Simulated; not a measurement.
# GaN₂H₄ radical: two torsions, part 2 of 2

How does the energy of GaH₄N₂, SMILES [NH2][Ga][NH2], spin multiplicity 2 change over two coordinates at once? A grid of runs gives the map.

UKS PBE0-D4/def2-SVP. The steps go on from the part before.

## Step 5: The run at (−80°, 140°)

File input.yaml:

```yaml
crystal:
  periodic: [false, false, false]
  atoms:
    - { symbol: "N", position_ang: [-1.298151, -0.467298, -0.717361] }
    - { symbol: Ga, position_ang: [0.247946, 0.538746, -0.76097] }
    - { symbol: "N", position_ang: [1.607345, -0.173152, -1.785509] }
    - { symbol: H, position_ang: [-1.792182, -0.546789, 0.168693] }
    - { symbol: H, position_ang: [-1.970074, -0.375159, -1.472117] }
    - { symbol: H, position_ang: [2.182244, -0.91455, -1.398925] }
    - { symbol: H, position_ang: [2.192706, 0.468363, -2.315877] }
magnetization:
  spin_polarized: true
  initial_magnetization: 1
basis:
  gaussian: { orbitals: def2-SVP }
hamiltonian:
  xc: pbe0
  dispersion: d4
output:
  forces: true
```

Run with:

```
> dft run input.yaml --threads 1 --pin off --max-ram 2560MiB --backend cpu --events-out ev --progress --plain --runs-dir out
```

The log of the run:

```text
Warning: RAYON_NUM_THREADS=1 ignored (pool sized by the plan → 1); use --threads N
Engine: dft, aarch64-unknown-linux-gnu
Functional definition: PBE0
  parameter a = 0.25
  parameter kappa = 0.804
  parameter beta = 0.06672455060314922
  exchange = (1 - a)*pbe_x(kappa = kappa, mu = beta*pi^2/3) + a*exact_x
  correlation = pbe_c(beta = beta)
815 factors; integrals over basis functions are off by at most 1.1e-3 eV
mean field evaluation 1: about -55391.3140 eV, gradient 5.4e1 eV
mean field evaluation 2: about -55352.9691 eV, gradient 9.6e1 eV
mean field evaluation 4: about -55403.2057 eV, gradient 4.8e0 eV
mean field evaluation 8: about -55403.3952 eV, gradient 5.4e-1 eV
mean field evaluation 16: about -55403.3971 eV, gradient 2.8e-4 eV
mean field -55403.39711788 eV, -2036.0372903109 hartree, gradient 8.0e-5 eV, S^2 0.754698; 0 other end points of the search recorded, 0 dependent functions left out
the calculation of the forces begins
reference -55403.39714573 eV, -2036.0372913343 hartree; 25, 24 occupied and 55, 56 virtual orbitals, 815 factors
Total energy: -55403.48267462 eV, -2036.0404344628 hartree
Atom 0 at    -1.298151    -0.467298    -0.717361 Å, force    -0.114595    -0.468800     0.393022 eV/Å
Atom 1 at     0.247946     0.538746    -0.760970 Å, force     0.047856     0.334881     0.158164 eV/Å
Atom 2 at     1.607345    -0.173152    -1.785509 Å, force     0.084812     0.120774    -0.565871 eV/Å
Atom 3 at    -1.792182    -0.546789     0.168693 Å, force    -0.137938     0.230912    -0.097927 eV/Å
Atom 4 at    -1.970074    -0.375159    -1.472117 Å, force    -0.042052    -0.053412    -0.126088 eV/Å
Atom 5 at     2.182244    -0.914550    -1.398925 Å, force     0.009584    -0.160957    -0.003081 eV/Å
Atom 6 at     2.192706     0.468363    -2.315877 Å, force     0.152332    -0.003397     0.241781 eV/Å
Dipole moment:     0.005794     0.037161     0.034506 e Å
```

It took 4.4 s on 1 thread of Arm Neoverse V1, shared host; peak memory 0.2 GiB.

On the map this point reads 0.297 eV.

## Step 6: Point (60°, 160°)

File input.yaml:

```yaml
crystal:
  periodic: [false, false, false]
  atoms:
    - { symbol: "N", position_ang: [-1.298151, -0.467298, -0.717361] }
    - { symbol: Ga, position_ang: [0.247946, 0.538746, -0.76097] }
    - { symbol: "N", position_ang: [1.367718, 0.177907, -2.18236] }
    - { symbol: H, position_ang: [-1.792182, -0.546789, 0.168693] }
    - { symbol: H, position_ang: [-1.970074, -0.375159, -1.472117] }
    - { symbol: H, position_ang: [1.024586, 0.308454, -3.128323] }
    - { symbol: H, position_ang: [1.936438, -0.66491, -2.141182] }
magnetization:
  spin_polarized: true
  initial_magnetization: 1
basis:
  gaussian: { orbitals: def2-SVP }
hamiltonian:
  xc: pbe0
  dispersion: d4
output:
  forces: true
```

Run with:

```
> dft run input.yaml --threads 1 --pin off --max-ram 2560MiB --backend cpu --events-out ev --progress --plain --runs-dir out
```

The log of the run:

```text
Warning: RAYON_NUM_THREADS=1 ignored (pool sized by the plan → 1); use --threads N
[... 7 set-up lines as earlier in the session ...]
815 factors; integrals over basis functions are off by at most 1.2e-3 eV
mean field evaluation 1: about -55391.2726 eV, gradient 5.4e1 eV
mean field evaluation 2: about -55350.2898 eV, gradient 9.6e1 eV
mean field evaluation 4: about -55403.0822 eV, gradient 4.5e0 eV
mean field evaluation 8: about -55403.2640 eV, gradient 6.0e-1 eV
mean field evaluation 16: about -55403.2666 eV, gradient 5.6e-4 eV
mean field -55403.26660285 eV, -2036.0324939720 hartree, gradient 1.9e-5 eV, S^2 0.752986; 0 other end points of the search recorded, 0 dependent functions left out
the calculation of the forces begins
reference -55403.26663087 eV, -2036.0324950017 hartree; 25, 24 occupied and 55, 56 virtual orbitals, 815 factors
Total energy: -55403.35322101 eV, -2036.0356771305 hartree
Atom 0 at    -1.298151    -0.467298    -0.717361 Å, force    -0.206176    -0.105149     0.404054 eV/Å
Atom 1 at     0.247946     0.538746    -0.760970 Å, force     0.205687    -0.262902     0.150294 eV/Å
Atom 2 at     1.367718     0.177907    -2.182360 Å, force     0.280702     0.221598    -0.278435 eV/Å
Atom 3 at    -1.792182    -0.546789     0.168693 Å, force    -0.129328     0.201010    -0.083396 eV/Å
Atom 4 at    -1.970074    -0.375159    -1.472117 Å, force    -0.091089    -0.118206    -0.164888 eV/Å
Atom 5 at     1.024586     0.308454    -3.128323 Å, force    -0.011619    -0.022111    -0.085373 eV/Å
Atom 6 at     1.936438    -0.664910    -2.141182 Å, force    -0.048178     0.085759     0.057745 eV/Å
Dipole moment:    -0.301613    -0.062640    -0.099122 e Å
```

Wall time 4.7 s (1 thread of Arm Neoverse V1, shared host); peak memory 0.2 GiB.

On the map this point reads 0.427 eV.

## Step 7: Energy over the grid

324 points were computed. Energies in eV, from the relaxed molecule at the same level; the table lists every other line.

| dihedral H4–N1–Ga2–N3 (°) ↓, dihedral N1–Ga2–N3–H6 (°) → | −180 | −140 | −100 | −60 | −20 | 20 | 60 | 100 | 140 |
| --- | --- | --- | --- | --- | --- | --- | --- | --- | --- |
| 140 | 0.156 | 0.363 | 0.400 | 0.180 | 0.111 | 0.330 | 0.549 | 0.403 | 0.149 |
| 100 | 0.163 | 0.401 | 0.500 | 0.271 | 0.145 | 0.343 | 0.619 | 0.503 | 0.203 |
| 60 | 0.038 | 0.181 | 0.271 | 0.152 | 0.066 | 0.196 | 0.397 | 0.339 | 0.113 |
| 20 | 0.021 | 0.110 | 0.143 | 0.064 | 0.056 | 0.188 | 0.313 | 0.231 | 0.063 |
| −20 | 0.184 | 0.331 | 0.340 | 0.193 | 0.189 | 0.393 | 0.545 | 0.398 | 0.185 |
| −60 | 0.332 | 0.553 | 0.616 | 0.394 | 0.317 | 0.553 | 0.815 | 0.659 | 0.359 |
| −100 | 0.244 | 0.408 | 0.502 | 0.337 | 0.236 | 0.410 | 0.669 | 0.603 | 0.329 |
| −140 | 0.074 | 0.152 | 0.204 | 0.114 | 0.068 | 0.193 | 0.367 | 0.333 | 0.154 |
| −180 | 0.057 | 0.157 | 0.164 | 0.039 | 0.023 | 0.186 | 0.331 | 0.242 | 0.073 |

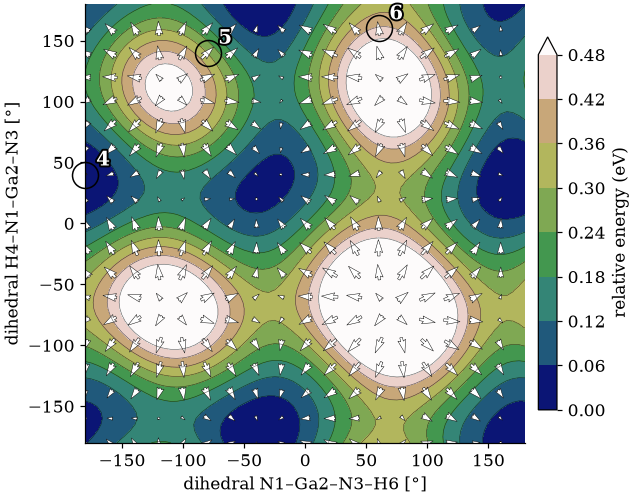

The map; numbers mark the steps of this session that print a point's run. Drawn: filled contours, arrows along the force (downhill), longer where it is stronger, one colour for all values above the top of the scale. Between grid points the surface is interpolated.

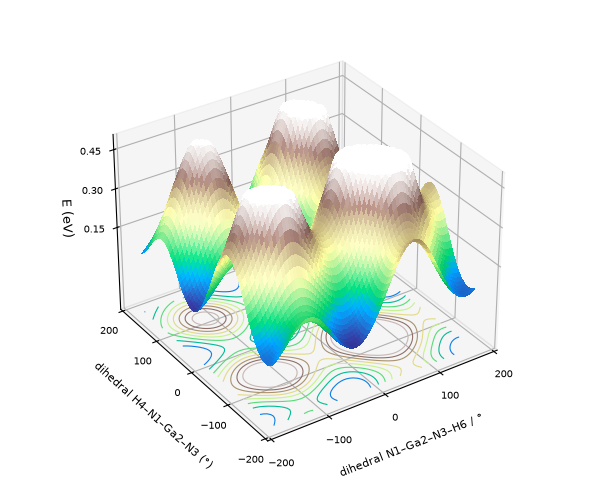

The same map in relief. The picture shows a relief with its contours projected below, the highest walls cut off. Between grid points the surface is interpolated.

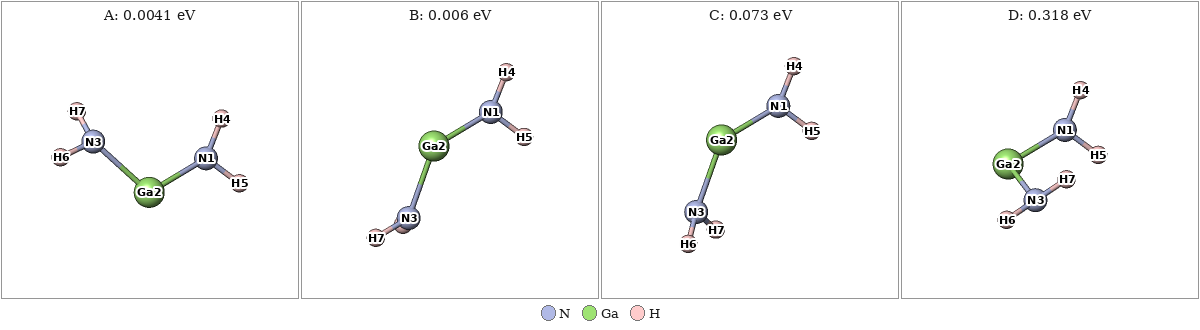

Structures on the grid, at one scale: A at (−180°, 40°); B at (−40°, −180°); C at (140°, −180°); D at (−180°, −80°).

On the same grid, largest force on an atom (eV/Å):

| dihedral H4–N1–Ga2–N3 (°) ↓, dihedral N1–Ga2–N3–H6 (°) → | −180 | −140 | −100 | −60 | −20 | 20 | 60 | 100 | 140 |
| --- | --- | --- | --- | --- | --- | --- | --- | --- | --- |
| 140 | 0.46 | 0.67 | 0.74 | 0.60 | 0.43 | 0.62 | 0.55 | 0.75 | 0.56 |
| 100 | 0.57 | 0.64 | 0.65 | 0.63 | 0.54 | 0.69 | 0.72 | 0.78 | 0.67 |
| 60 | 0.20 | 0.49 | 0.60 | 0.42 | 0.40 | 0.34 | 0.52 | 0.54 | 0.42 |
| 20 | 0.18 | 0.48 | 0.57 | 0.31 | 0.33 | 0.36 | 0.32 | 0.34 | 0.22 |
| −20 | 0.40 | 0.68 | 0.82 | 0.53 | 0.40 | 0.60 | 0.56 | 0.35 | 0.30 |
| −60 | 0.43 | 0.65 | 0.78 | 0.54 | 0.51 | 0.70 | 0.76 | 0.60 | 0.34 |
| −100 | 0.30 | 0.60 | 0.67 | 0.49 | 0.56 | 0.55 | 0.75 | 0.63 | 0.47 |
| −140 | 0.33 | 0.45 | 0.57 | 0.39 | 0.41 | 0.53 | 0.52 | 0.49 | 0.41 |
| −180 | 0.30 | 0.45 | 0.63 | 0.33 | 0.29 | 0.40 | 0.52 | 0.51 | 0.38 |

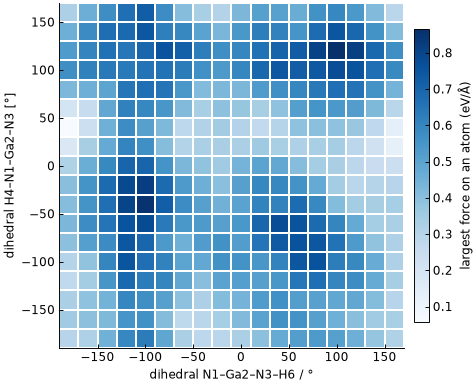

The largest force on an atom over the grid. The picture shows one coloured cell a grid point.

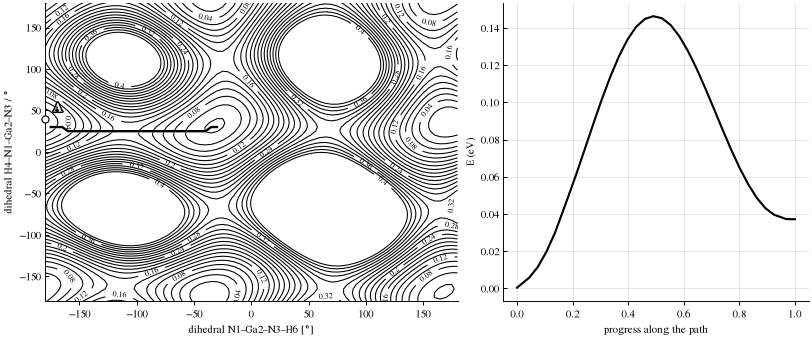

The easiest path on the interpolated surface, from A. Drawn: contour lines labelled in eV, a line along the lowest path, the energy along the path at the right.

## Step 8: Outcome

What follows sums up all 2 parts.

| quantity | value |
| --- | --- |
| lowest point | (−180°, 40°), 0.0041 eV |
| highest computed point | (60°, −60°), 0.811 eV above the lowest |
| largest force on an atom (eV/Å) | 0.06 at (−180°, 40°) to 0.87 at (100°, 120°); 0.06 at the lowest point |
| time for the whole task | 26 min on 1 thread, shared host |

The lowest computed point is at (−180°, 40°), 0.0041 eV from the relaxed molecule at the same level; the map holds 2 wells of about this depth. A higher local minimum lies near (160°, −180°) (0.038 eV above the lowest at that grid point). The highest computed point, (60°, −60°), lies 0.811 eV above the lowest. On the interpolated surface the easiest way out of the lowest well to the well at (−40°, 20°) passes a barrier of about 0.15 eV. Round the minimum the two coordinates are nearly uncoupled.
